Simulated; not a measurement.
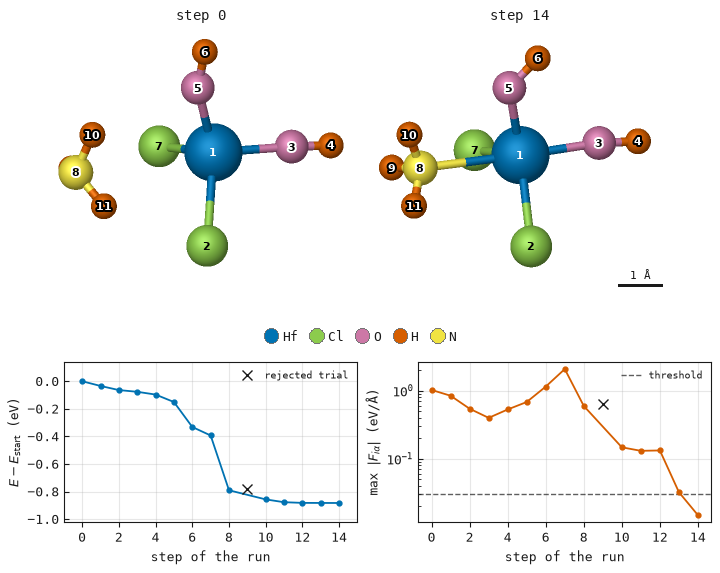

First and last geometry of a relaxation of HfNH₅O₂Cl₂, with the history of the run. The picture is a ball-and-stick view, seen at a tilt.

The run was meant to prepare an end point of a later path (reaction) calculation, from a guessed geometry; whether the relaxed structure still is that end point isn't judged here.

Theory: RKS PBE/def2-SVP.

The input:
```yaml
crystal:
  periodic: [false, false, false]
  atoms:
    - { symbol: Hf, position_ang: [0.005384, -0.256371, 0.005951] }
    - { symbol: Cl, position_ang: [0.334949, -0.296906, 2.470151] }
    - { symbol: O, position_ang: [1.759551, -0.126952, -0.720224] }
    - { symbol: H, position_ang: [2.65612, -0.131682, -1.080062] }
    - { symbol: O, position_ang: [-0.970646, 1.29212, -0.580988] }
    - { symbol: H, position_ang: [-1.140325, 2.114385, -1.060814] }
    - { symbol: Cl, position_ang: [-0.90316, -2.243082, -0.943581] }
    - { symbol: "N", position_ang: [-3.029647, -0.489133, 1.535281] }
    - { symbol: H, position_ang: [-2.995866, -1.331065, 0.944756] }
    - { symbol: H, position_ang: [-2.993343, 0.348952, 0.93995] }
    - { symbol: H, position_ang: [-2.214217, -0.485466, 2.183781] }
basis:
  gaussian: { orbitals: def2-SVP }
hamiltonian:
  xc: pbe
relax:
  f_tol: 0.03
  max_steps: 50
output:
  orbitals: {}
```

Command:
```bash
dft run input.yaml --threads 4 --pin off --max-ram 5120MiB --backend cpu --events-out ev --progress --plain --runs-dir out
```

Q: What do the curves and the structures tell?

A: It converged. Over 13 accepted moves (14 points after the start) the energy falls by 0.883 eV. The largest force component goes from 1 to 0.015 eV/Å. The line search rejected the trial step at point 9 of the run, counted from 0. N8 moves most after the best rigid fit: 0.68 Å. Largest moves by element: N 0.68 Å, H 0.40 Å, O 0.28 Å, Hf 0.28 Å, Cl 0.14 Å. Among the contacts that change: Hf1–N8 3.407 → 2.450 Å, Hf1–H9 3.323 → 3.001 Å, Hf1–H10 3.199 → 2.947 Å, Hf1–H11 3.118 → 3.004 Å. New bonds form, among them: Hf1–N8 (3.41 → 2.45 Å). Among the angles between lasting bonds that change: Hf1–O5–H6 157.8° → 126.7°, O3–Hf1–O5 107.3° → 99.9°, Cl2–Hf1–O3 104.9° → 99.3°.

```json
{"step": "0", "E − E(0), eV": "0.0000", "largest force component, eV/Å": "1.0242", "note": ""}
{"step": "1", "E − E(0), eV": "-0.0342", "largest force component, eV/Å": "0.8419", "note": ""}
{"step": "2", "E − E(0), eV": "-0.0641", "largest force component, eV/Å": "0.5431", "note": ""}
{"step": "3", "E − E(0), eV": "-0.0766", "largest force component, eV/Å": "0.3991", "note": ""}
{"step": "4", "E − E(0), eV": "-0.0967", "largest force component, eV/Å": "0.5299", "note": ""}
{"step": "5", "E − E(0), eV": "-0.1507", "largest force component, eV/Å": "0.6818", "note": ""}
{"step": "6", "E − E(0), eV": "-0.3317", "largest force component, eV/Å": "1.1474", "note": ""}
{"step": "7", "E − E(0), eV": "-0.3934", "largest force component, eV/Å": "2.0746", "note": ""}
{"step": "8", "E − E(0), eV": "-0.7906", "largest force component, eV/Å": "0.5960", "note": ""}
{"step": "9", "E − E(0), eV": "-0.7847", "largest force component, eV/Å": "0.6386", "note": "rejected"}
{"step": "10", "E − E(0), eV": "-0.8567", "largest force component, eV/Å": "0.1476", "note": ""}
{"step": "11", "E − E(0), eV": "-0.8771", "largest force component, eV/Å": "0.1311", "note": ""}
{"step": "12", "E − E(0), eV": "-0.8820", "largest force component, eV/Å": "0.1327", "note": ""}
{"step": "13", "E − E(0), eV": "-0.8825", "largest force component, eV/Å": "0.0324", "note": ""}
{"step": "14", "E − E(0), eV": "-0.8828", "largest force component, eV/Å": "0.0149", "note": ""}
```

Limits of the set-up: the start holds two separate molecules, 2.6 Å apart at their closest, whose relative position is a soft coordinate and is computed without a dispersion correction.

Run time: a run of the PBE/def2-SVP relaxation behind this (11 atoms in its input) took 36 s on 4 threads of Intel Xeon Platinum 8259CL (Skylake/Cascade Lake), with a peak memory of 0.23 GiB. The host was shared, so the time is rough. The program was a development build.
